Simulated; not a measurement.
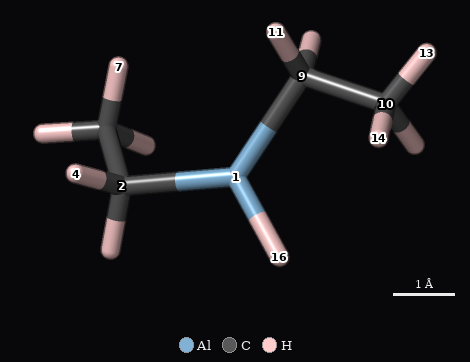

Fig. 1: The input geometry (stick view, seen at a tilt; atoms are numbered from 1 in the order of the input). Sticks mark near contacts.

# Geometry relaxation of C4H11Al (part 1 of 2)

System: C4H11Al, SMILES [H][Al]([CH2]C)[CH2]C.
Method: SPW92/STO-3G, RKS, dispersion D3(BJ).

The geometry comes from this level: GFN2-xTB. Figures and captions count atoms from 1; the log counts them from 0 in places.

Input:
```yaml
basis:
  gaussian:
    orbitals: STO-3G
    fitting: {mean_field: def2-universal-jfit.json}
crystal:
  periodic: [false, false, false]
  atoms:
    - {symbol: Al, position_ang: [-0.134440, -0.598240, -0.557360]}
    - {symbol: C, position_ang: [1.692650, -1.183940, 0.024960]}
    - {symbol: C, position_ang: [2.077720, -0.665140, 1.424340]}
    - {symbol: H, position_ang: [2.477270, -0.866520, -0.680020]}
    - {symbol: H, position_ang: [1.745690, -2.284830, 0.025160]}
    - {symbol: H, position_ang: [3.095470, -0.951840, 1.691930]}
    - {symbol: H, position_ang: [2.012070, 0.422630, 1.463170]}
    - {symbol: H, position_ang: [1.402160, -1.064690, 2.180760]}
    - {symbol: C, position_ang: [-1.005550, 1.189520, -0.297070]}
    - {symbol: C, position_ang: [-2.427220, 1.065200, -0.875570]}
    - {symbol: H, position_ang: [-0.485800, 2.015510, -0.804190]}
    - {symbol: H, position_ang: [-1.073840, 1.505710, 0.754180]}
    - {symbol: H, position_ang: [-2.983150, 1.999760, -0.795000]}
    - {symbol: H, position_ang: [-2.385960, 0.779420, -1.928110]}
    - {symbol: H, position_ang: [-2.984000, 0.287940, -0.350340]}
    - {symbol: H, position_ang: [-1.023060, -1.650470, -1.276850]}
hamiltonian:
  xc: {name: SPW92}
  dispersion: {method: d3bj, functional: pbe}
accuracy: high
relax:
  max_displacement: 0.1
```

Hardware: 1 thread of Intel Xeon @ 2.70GHz, 189 GiB of memory available, shared host.

Launched with:
```bash
dft run in.yaml --threads 1 --pin off --max-ram 3480MiB --events-out events.jsonl --progress --plain --runs-dir runs
```

Log:
```
The last accepted step is kept in runs//last_step.txt (removed where the run ends without a failure and the disk answers)
Functional definition: SPW92
  name "SPW92"
  exchange = slater_x
  correlation = pw_c
368 factors; integrals over basis functions are off by at most 2.7e0 eV
mean field evaluation 1: about -10720.5567 eV, gradient 2.5e1 eV
mean field evaluation 2: about -10719.9512 eV, gradient 2.9e1 eV
mean field evaluation 4: about -10722.5449 eV, gradient 7.9e-1 eV
mean field evaluation 8: about -10722.5494 eV, gradient 4.4e-3 eV
mean field evaluation 16: about -10722.5494 eV, gradient 4.4e-8 eV
mean field -10722.54941271 eV, -394.0464229119 hartree, gradient 4.4e-8 eV, S^2 0.000000; 0 other end points of the search recorded, 0 dependent functions left out
the calculation of the forces begins
reference -10722.54941581 eV, -394.0464230261 hartree; 24, 24 occupied and 16, 16 virtual orbitals, 368 factors
relax step   1: F+E_penalty+E_count = -10722.84780049 eV  Δ(F+E_penalty+E_count) = +0.000e0 eV  max|allowed force component| = 1.322e0 eV/Å  Δτ_max = 0.0000 Å  (24 SCF iters, accepted)
these checks for a lower state are left out or cut short: starts, cluster_reference, orbital_swaps, neighbouring_geometries, increment
368 factors; integrals over basis functions are off by at most 2.7e0 eV
mean field -10722.75852686 eV, -394.0541077154 hartree, gradient 2.8e-8 eV, S^2 0.000000; 0 other end points of the search recorded, 0 dependent functions left out
[... from here on the field's lines of each further geometry are left out, up to the last ...]
relax step   2: F+E_penalty+E_count = -10723.06019291 eV  Δ(F+E_penalty+E_count) = -2.124e-1 eV  max|allowed force component| = 3.851e-1 eV/Å  Δτ_max = 0.0973 Å  (27 SCF iters, accepted)
relax step   3: F+E_penalty+E_count = -10723.10857823 eV  Δ(F+E_penalty+E_count) = -4.839e-2 eV  max|allowed force component| = 1.155e-1 eV/Å  Δτ_max = 0.0960 Å  (26 SCF iters, accepted)
relax step   4: F+E_penalty+E_count = -10723.12988121 eV  Δ(F+E_penalty+E_count) = -2.130e-2 eV  max|allowed force component| = 1.788e-1 eV/Å  Δτ_max = 0.0965 Å  (26 SCF iters, accepted)
relax step   5: F+E_penalty+E_count = -10723.14040477 eV  Δ(F+E_penalty+E_count) = -1.052e-2 eV  max|allowed force component| = 8.800e-2 eV/Å  Δτ_max = 0.0995 Å  (26 SCF iters, accepted)
relax step   6: F+E_penalty+E_count = -10723.14346426 eV  Δ(F+E_penalty+E_count) = -3.059e-3 eV  max|allowed force component| = 1.245e-1 eV/Å  Δτ_max = 0.0960 Å  (25 SCF iters, accepted)
relax step   7: F+E_penalty+E_count = -10723.14477666 eV  Δ(F+E_penalty+E_count) = -1.312e-3 eV  max|allowed force component| = 3.841e-2 eV/Å  Δτ_max = 0.0295 Å  (26 SCF iters, accepted)
relax step   8: F+E_penalty+E_count = -10723.14600444 eV  Δ(F+E_penalty+E_count) = -1.228e-3 eV  max|allowed force component| = 2.748e-2 eV/Å  Δτ_max = 0.0435 Å  (26 SCF iters, accepted)
relax step   9: F+E_penalty+E_count = -10723.14768902 eV  Δ(F+E_penalty+E_count) = -1.685e-3 eV  max|allowed force component| = 7.081e-2 eV/Å  Δτ_max = 0.0977 Å  (25 SCF iters, accepted)
relax step  10: F+E_penalty+E_count = -10723.14858356 eV  Δ(F+E_penalty+E_count) = -8.945e-4 eV  max|allowed force component| = 1.041e-1 eV/Å  Δτ_max = 0.0617 Å  (26 SCF iters, accepted)
relax step  11: F+E_penalty+E_count = -10723.14981048 eV  Δ(F+E_penalty+E_count) = -1.227e-3 eV  max|allowed force component| = 7.573e-2 eV/Å  Δτ_max = 0.0322 Å  (25 SCF iters, accepted)
relax step  12: F+E_penalty+E_count = -10723.15134954 eV  Δ(F+E_penalty+E_count) = -1.539e-3 eV  max|allowed force component| = 6.718e-2 eV/Å  Δτ_max = 0.0683 Å  (27 SCF iters, accepted)
relax step  13: F+E_penalty+E_count = -10723.15069266 eV  Δ(F+E_penalty+E_count) = +6.569e-4 eV  max|allowed force component| = 1.607e-1 eV/Å  Δτ_max = 0.0975 Å  (26 SCF iters, rejected (line search))
relax step  14: F+E_penalty+E_count = -10723.15221010 eV  Δ(F+E_penalty+E_count) = -8.606e-4 eV  max|allowed force component| = 4.208e-2 eV/Å  Δτ_max = 0.0466 Å  (25 SCF iters, accepted)
relax step  15: F+E_penalty+E_count = -10723.15290236 eV  Δ(F+E_penalty+E_count) = -6.923e-4 eV  max|allowed force component| = 3.367e-2 eV/Å  Δτ_max = 0.0486 Å  (26 SCF iters, accepted)
relax step  16: F+E_penalty+E_count = -10723.15326033 eV  Δ(F+E_penalty+E_count) = -3.580e-4 eV  max|allowed force component| = 1.079e-1 eV/Å  Δτ_max = 0.0717 Å  (25 SCF iters, accepted)
relax step  17: F+E_penalty+E_count = -10723.15367386 eV  Δ(F+E_penalty+E_count) = -4.135e-4 eV  max|allowed force component| = 4.120e-2 eV/Å  Δτ_max = 0.0037 Å  (23 SCF iters, accepted)
relax step  18: F+E_penalty+E_count = -10723.15390087 eV  Δ(F+E_penalty+E_count) = -2.270e-4 eV  max|allowed force component| = 2.004e-3 eV/Å  Δτ_max = 0.0146 Å  (26 SCF iters, accepted)
relax step  19: F+E_penalty+E_count = -10723.15421575 eV  Δ(F+E_penalty+E_count) = -3.149e-4 eV  max|allowed force component| = 6.418e-3 eV/Å  Δτ_max = 0.0437 Å  (25 SCF iters, accepted)
relax step  20: F+E_penalty+E_count = -10723.15402090 eV  Δ(F+E_penalty+E_count) = +1.948e-4 eV  max|allowed force component| = 9.343e-2 eV/Å  Δτ_max = 0.0975 Å  (26 SCF iters, rejected (line search))
relax step  21: F+E_penalty+E_count = -10723.15443529 eV  Δ(F+E_penalty+E_count) = -2.195e-4 eV  max|allowed force component| = 2.256e-2 eV/Å  Δτ_max = 0.0475 Å  (25 SCF iters, accepted)
relax step  22: F+E_penalty+E_count = -10723.15437383 eV  Δ(F+E_penalty+E_count) = +6.145e-5 eV  max|allowed force component| = 3.541e-2 eV/Å  Δτ_max = 0.0487 Å  (25 SCF iters, rejected (line search))
relax step  23: F+E_penalty+E_count = -10723.15455063 eV  Δ(F+E_penalty+E_count) = -1.153e-4 eV  max|allowed force component| = 7.820e-3 eV/Å  Δτ_max = 0.0240 Å  (24 SCF iters, accepted)
the calculation of the forces begins
reference -10722.84274306 eV, -394.0572026035 hartree; 24, 24 occupied and 16, 16 virtual orbitals, 368 factors
relax step  24: F+E_penalty+E_count = -10723.15461719 eV  Δ(F+E_penalty+E_count) = -6.656e-5 eV  max|allowed force component| = 4.703e-3 eV/Å  Δτ_max = 0.0240 Å  (24 SCF iters, accepted)
368 factors; integrals over basis functions are off by at most 2.7e0 eV
mean field evaluation 192: about -10722.8427 eV, gradient 5.7e-6 eV
```

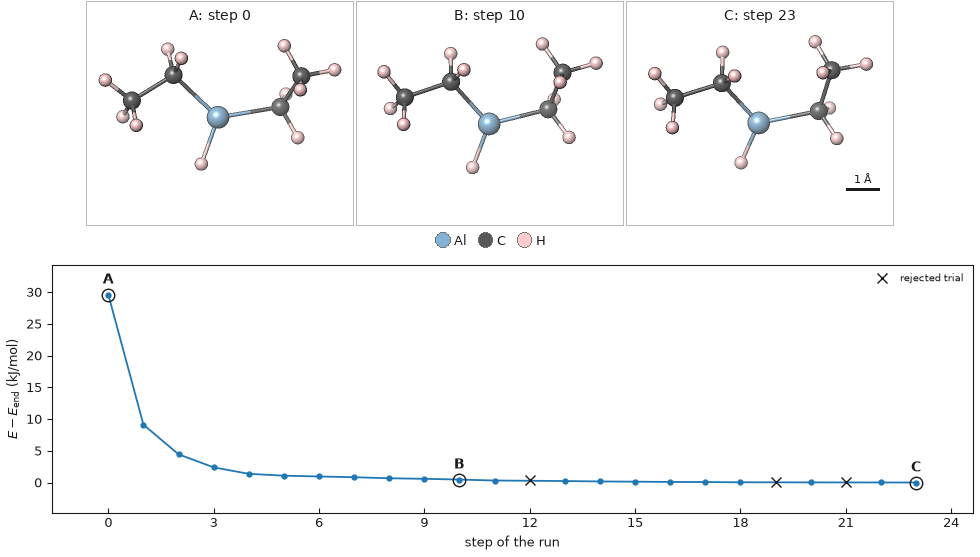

Fig. 2: Frames of the relaxation (ball-and-stick view, seen at an oblique angle) above the curves, on which the letters mark them (the first geometry is step 0 here and step 1 in the log).

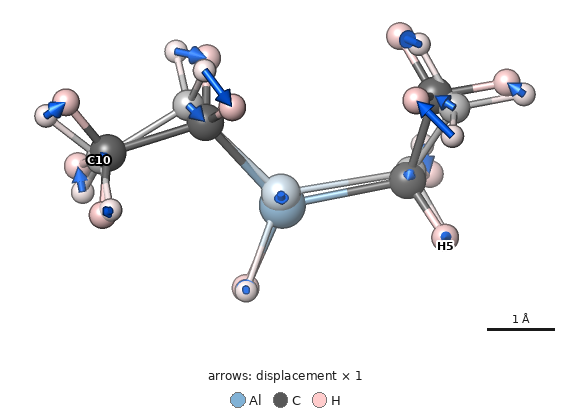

Fig. 3: Start (faint) and end (solid) with the displacements as blue arrows, at true length (ball-and-stick view, seen at an oblique angle). The two geometries are laid on each other by the best rigid fit. The largest move after the best rigid fit is that of H8, 0.76 Å. Largest moves by element: H 0.76 Å, C 0.38 Å, Al 0.26 Å. Distances before and after: Al1–C2 2.005 → 1.913 Å, Al1–H16 1.554 → 1.508 Å, C10–H13 1.090 → 1.104 Å. Among the angles that change: C2–Al1–C9 128.2° → 118.4°, Al1–C9–C10 106.3° → 114.8°, C9–Al1–H16 114.5° → 121.1°. The energy falls by 29.6 kJ/mol in 23 geometry steps. The largest force component goes from 1.3 to 0.0047 eV/Å. The line search rejected the trial steps at points 12, 19, 21 (counted from 0) and went back. (Atoms are counted from 1 in the order of the input.)

```
mean field -10722.84274003 eV, -394.0572024922 hartree, gradient 1.9e-8 eV, S^2 0.000000; 1 other end points of the search recorded, 0 dependent functions left out
the calculation of the forces begins
reference -10722.84274306 eV, -394.0572026035 hartree; 24, 24 occupied and 16, 16 virtual orbitals, 368 factors
Total energy: -10723.15462021 eV, -394.0686638776 hartree
Atom 0 at    -0.094491    -0.756025    -0.756655 Å, force    -0.001132     0.000803     0.004703 eV/Å
Atom 1 at     1.548243    -1.272878     0.075600 Å, force     0.004614    -0.002857    -0.003099 eV/Å
Atom 2 at     1.977208    -0.351523     1.233530 Å, force    -0.004296     0.004642     0.002625 eV/Å
Atom 3 at     2.353619    -1.296161    -0.678973 Å, force    -0.001163    -0.001135     0.000919 eV/Å
Atom 4 at     1.469921    -2.307743     0.450876 Å, force    -0.000039     0.001772    -0.000572 eV/Å
Atom 5 at     2.932521    -0.669843     1.685681 Å, force    -0.002020    -0.000157    -0.001721 eV/Å
Atom 6 at     2.104203     0.688618     0.890247 Å, force     0.000091    -0.004517     0.001141 eV/Å
Atom 7 at     1.220527    -0.339520     2.035513 Å, force     0.003158     0.001068    -0.002524 eV/Å
Atom 8 at    -0.959657     0.836602    -0.148231 Å, force     0.000601     0.001398    -0.000960 eV/Å
Atom 9 at    -2.353767     1.086679    -0.753659 Å, force    -0.000933     0.000306    -0.000195 eV/Å
Atom 10 at    -0.313149     1.703478    -0.371471 Å, force    -0.001066    -0.001131     0.000943 eV/Å
Atom 11 at    -1.042283     0.814190     0.951933 Å, force     0.000040    -0.000869    -0.001801 eV/Å
Atom 12 at    -2.802304     2.025376    -0.384758 Å, force    -0.000141    -0.000714    -0.000349 eV/Å
Atom 13 at    -2.306633     1.153542    -1.853199 Å, force     0.000040     0.000119     0.001451 eV/Å
Atom 14 at    -3.051187     0.269733    -0.504939 Å, force     0.000778     0.000938    -0.000485 eV/Å
Atom 15 at    -0.682760    -1.584506    -1.871505 Å, force     0.001468     0.000332    -0.000076 eV/Å
Dipole moment:     0.015071    -0.035311    -0.026814 e Å
```

Trajectory as extended XYZ (Å, eV, eV/Å), 24 frames, from step=1 to step=24:
```
16
Properties=species:S:1:pos:R:3:forces:R:3 step=1 energy=-10722.84780
Al   -0.1344   -0.5982   -0.5574    0.3150   0.2116   0.1660
C     1.6926   -1.1839    0.0250   -1.1797   0.4705  -0.3073
C     2.0777   -0.6651    1.4243   -0.2966  -0.1373  -0.5485
H     2.4773   -0.8665   -0.6800   -0.1169   0.2007  -0.1873
H     1.7457   -2.2848    0.0252   -0.1574  -0.0407   0.0400
H     3.0955   -0.9518    1.6919    0.4453  -0.1306   0.1815
H     2.0121    0.4226    1.4632    0.0306   0.4866   0.0746
H     1.4022   -1.0647    2.1808   -0.2325  -0.1624   0.4183
C    -1.0055    1.1895   -0.2971    0.6450  -1.3222  -0.1873
C    -2.4272    1.0652   -0.8756    0.5011   0.0257   0.1841
H    -0.4858    2.0155   -0.8042    0.2099  -0.0783  -0.1930
H    -1.0738    1.5057    0.7542    0.0624  -0.2101   0.1952
H    -2.9832    1.9998   -0.7950   -0.3230   0.4154   0.0109
H    -2.3860    0.7794   -1.9281   -0.0844  -0.0559  -0.4324
H    -2.9840    0.2879   -0.3503   -0.3307  -0.2665   0.1933
H    -1.0231   -1.6505   -1.2769    0.5119   0.5934   0.3920
16
Properties=species:S:1:pos:R:3:forces:R:3 step=2 energy=-10723.06019
Al   -0.1172   -0.5967   -0.5532   -0.0031   0.1367   0.1143
C     1.6519   -1.1497    0.0225   -0.3851   0.1515  -0.0607
C     2.0596   -0.6497    1.4240   -0.0434   0.0103  -0.1726
H     2.4123   -0.8157   -0.7061   -0.0598   0.0455   0.0127
H     1.6959   -2.2531    0.0155   -0.0092   0.0677  -0.0139
H     3.0865   -0.9531    1.6832    0.0629  -0.0218   0.0228
H     2.0133    0.4481    1.4809    0.0093   0.0975   0.0435
H     1.3929   -1.0538    2.2003   -0.0552  -0.0115   0.0751
C    -0.9778    1.1276   -0.3071    0.2128  -0.3540  -0.0390
C    -2.4154    1.0601   -0.8724    0.1801  -0.0352   0.0505
H    -0.4310    1.9389   -0.8185    0.0331  -0.0641   0.0046
H    -1.0245    1.4218    0.7560    0.0491  -0.0641  -0.0210
H    -2.9578    2.0144   -0.7785    0.0092   0.0919   0.0365
H    -2.4036    0.7881   -1.9390   -0.0258   0.0079  -0.0695
H    -3.0047    0.2906   -0.3507   -0.0650  -0.0294   0.0333
H    -0.9804   -1.6177   -1.2568    0.0900  -0.0290  -0.0165
16
Properties=species:S:1:pos:R:3:forces:R:3 step=3 energy=-10723.10858
Al   -0.1462   -0.6514   -0.5634    0.0356  -0.0004  -0.0290
C     1.6148   -1.1266    0.0183    0.0409  -0.0347   0.0365
C     2.0231   -0.6155    1.4154   -0.0191  -0.0090   0.0086
H     2.3573   -0.7603   -0.7133   -0.0470   0.0064  -0.0013
H     1.7012   -2.2268    0.0064    0.0575   0.0461   0.0131
H     3.0553   -0.9131    1.6725   -0.0326   0.0157  -0.0149
H     1.9723    0.4847    1.4778   -0.0225  -0.0135  -0.0216
H     1.3641   -1.0248    2.1997    0.0008   0.0300  -0.0061
C    -0.9451    1.0683   -0.3056   -0.1116  -0.0270  -0.0216
C    -2.3897    1.0652   -0.8565   -0.0087   0.1155   0.0355
H    -0.3709    1.8644   -0.8113    0.0133  -0.0694   0.0089
H    -0.9673    1.3491    0.7618    0.0177  -0.0336  -0.0279
H    -2.8878    2.0452   -0.7351    0.0431  -0.0702  -0.0023
H    -2.4067    0.8164   -1.9320    0.0126   0.0298   0.0508
H    -3.0115    0.3121   -0.3419    0.0276   0.0482  -0.0078
H    -0.9628   -1.6871   -1.2928   -0.0077  -0.0341  -0.0207
16
Properties=species:S:1:pos:R:3:forces:R:3 step=4 energy=-10723.12988
Al   -0.1507   -0.7144   -0.5909   -0.0566  -0.1017  -0.0306
C     1.6127   -1.1347    0.0123    0.1075  -0.0724   0.0276
C     1.9830   -0.5817    1.4040    0.0131   0.0371   0.0169
H     2.3406   -0.7389   -0.7188   -0.0055  -0.0103   0.0104
H     1.7572   -2.2294    0.0155    0.0101   0.0797   0.0050
H     3.0221   -0.8383    1.6805   -0.0613   0.0274  -0.0133
H     1.8932    0.5182    1.4396   -0.0111  -0.0550  -0.0206
H     1.3273   -0.9929    2.1904    0.0049   0.0115  -0.0224
C    -0.9286    1.0048   -0.3060   -0.1788   0.1155  -0.0199
C    -2.3795    1.0916   -0.8354    0.0382   0.0474   0.0254
H    -0.3231    1.7852   -0.7990    0.0039  -0.0192   0.0013
H    -0.9226    1.2637    0.7669    0.0095  -0.0223  -0.0107
H    -2.8251    2.0931   -0.6809    0.0716  -0.1055  -0.0028
H    -2.4234    0.8740   -1.9171    0.0133   0.0268   0.0589
H    -3.0331    0.3581   -0.3317    0.0368   0.0492  -0.0097
H    -0.9501   -1.7587   -1.3293    0.0045  -0.0083  -0.0154
16
Properties=species:S:1:pos:R:3:forces:R:3 step=5 energy=-10723.14041
Al   -0.1601   -0.7704   -0.6101    0.0429   0.0305  -0.0340
C     1.6145   -1.1449    0.0021    0.0160  -0.0458   0.0264
C     1.9413   -0.5488    1.3877    0.0260   0.0291  -0.0223
H     2.3364   -0.7351   -0.7271   -0.0148  -0.0104   0.0100
H     1.7969   -2.2326    0.0270    0.0074   0.0470   0.0123
H     2.9834   -0.7604    1.6892   -0.0564   0.0231  -0.0147
H     1.8098    0.5475    1.3938   -0.0028  -0.0560  -0.0107
H     1.2855   -0.9646    2.1710   -0.0009   0.0018  -0.0024
C    -0.9114    0.9609   -0.3005   -0.0880   0.0048  -0.0114
C    -2.3606    1.1070   -0.8133    0.0537   0.0440   0.0365
H    -0.2837    1.7304   -0.7837   -0.0046  -0.0269   0.0092
H    -0.8852    1.1975    0.7775   -0.0045  -0.0080  -0.0214
H    -2.7637    2.1199   -0.6317    0.0157  -0.0539  -0.0092
H    -2.4223    0.9164   -1.8983    0.0063   0.0095   0.0302
H    -3.0348    0.3891   -0.3165    0.0113   0.0193  -0.0057
H    -0.9458   -1.8119   -1.3670   -0.0073  -0.0081   0.0071
16
Properties=species:S:1:pos:R:3:forces:R:3 step=6 energy=-10723.14346
Al   -0.1481   -0.7987   -0.6559   -0.0288  -0.0348   0.1245
C     1.6151   -1.1620   -0.0056    0.0311   0.0199   0.0036
C     1.9007   -0.5145    1.3668    0.0205   0.0165  -0.0306
H     2.3468   -0.7638   -0.7309    0.0178  -0.0175   0.0095
H     1.8116   -2.2452    0.0575   -0.0209   0.0337   0.0009
H     2.9405   -0.6895    1.6970   -0.0447   0.0124  -0.0206
H     1.7418    0.5775    1.3331    0.0035  -0.0501  -0.0024
H     1.2385   -0.9201    2.1499   -0.0032   0.0020  -0.0069
C    -0.8941    0.9256   -0.2943   -0.0085   0.0197  -0.0427
C    -2.3421    1.1167   -0.7876    0.0152   0.0216  -0.0044
H    -0.2555    1.6973   -0.7592   -0.0137   0.0064   0.0126
H    -0.8535    1.1305    0.7901    0.0053  -0.0274  -0.0284
H    -2.7204    2.1329   -0.5759    0.0101  -0.0378  -0.0048
H    -2.4185    0.9567   -1.8764    0.0004   0.0070   0.0246
H    -3.0282    0.4022   -0.3030    0.0058   0.0046  -0.0007
H    -0.9344   -1.8455   -1.4056    0.0100   0.0239  -0.0341
16
Properties=species:S:1:pos:R:3:forces:R:3 step=7 energy=-10723.14478
Al   -0.1503   -0.8113   -0.6483   -0.0063  -0.0087  -0.0384
C     1.6167   -1.1681   -0.0071    0.0005   0.0054   0.0329
C     1.8925   -0.5041    1.3583    0.0284   0.0097  -0.0098
H     2.3505   -0.7777   -0.7345   -0.0078  -0.0083   0.0023
H     1.8137   -2.2498    0.0701   -0.0136   0.0159  -0.0009
H     2.9321   -0.6655    1.6939   -0.0215   0.0082  -0.0051
H     1.7231    0.5851    1.3116    0.0072  -0.0235   0.0025
H     1.2303   -0.9070    2.1430    0.0042   0.0017  -0.0033
C    -0.8914    0.9152   -0.2911   -0.0046   0.0186   0.0219
C    -2.3369    1.1204   -0.7834    0.0005  -0.0090  -0.0130
H    -0.2470    1.6881   -0.7457   -0.0033  -0.0087   0.0040
H    -0.8522    1.1085    0.7950   -0.0028   0.0063  -0.0065
H    -2.7107    2.1352   -0.5597    0.0131  -0.0189  -0.0004
H    -2.4136    0.9744   -1.8739    0.0024   0.0026   0.0150
H    -3.0271    0.4038   -0.3081    0.0019   0.0024  -0.0022
H    -0.9297   -1.8473   -1.4201    0.0019   0.0064   0.0010
```

Run time: the run behind this (16 atoms in its input) took 69 s (wall time) on one thread of Intel Xeon at 2.7 GHz. The machine was shared with other jobs. The program was a development build.
